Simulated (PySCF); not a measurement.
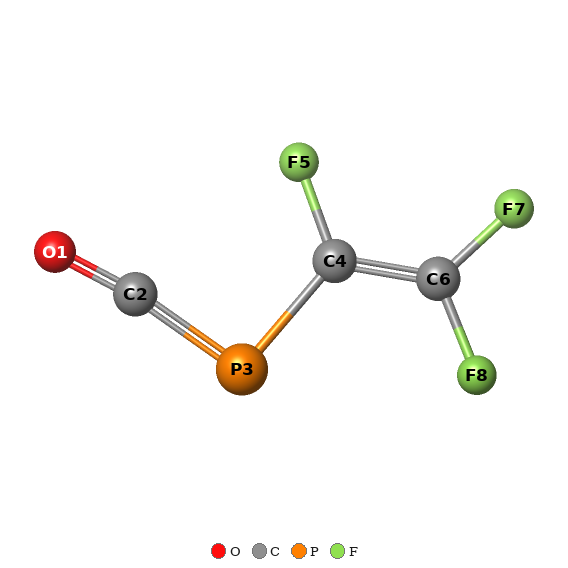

Computed geometry: GFN2-xTB optimisation. No frequency run is at hand to confirm it as a minimum. Method: B3LYP/pcJ-1 indirect spin-spin coupling, non-relativistic, gas phase (PySCF 2.14.0). Isotopes: 13C, 19F, 17O, 31P.

Give the spin–spin coupling constants of these pairs, with the number of bonds between them: C2/P3, C4/F5, C6/F7, O1/P3, P3/F5, C4/F8, C4/F7, F7/F8, C2/F5, C2/C6, P3/F7, P3/F8.

| pair | bonds apart | J (Hz) |
| --- | --- | --- |
| C2, P3 | 1 | −90.6 |
| C4, F5 | 1 | −368.1 |
| C6, F7 | 1 | −392.9 |
| O1, P3 | 2 | 18.1 |
| P3, F5 | 2 | −79.2 |
| C4, F8 | 2 | 61.8 |
| C4, F7 | 2 | 14.6 |
| F7, F8 | 2 | −9.9 |
| C2, F5 | 3 | 18.7 |
| C2, C6 | 3 | 6.2 |
| P3, F7 | 3 | −42.4 |
| P3, F8 | 3 | 57.5 |

Density functionals are unreliable for couplings to fluorine, so those rows may be far off.

The geometry is semi-empirical. Around P such bond lengths and angles can be off by a tenth of an ångström or more and by several degrees, and values that hang on the shape move with them.

Cost: the B3LYP/pcJ-1 indirect spin-spin coupling run behind this (8 atoms in its input) took 2.3 min on one thread (processor not recorded).
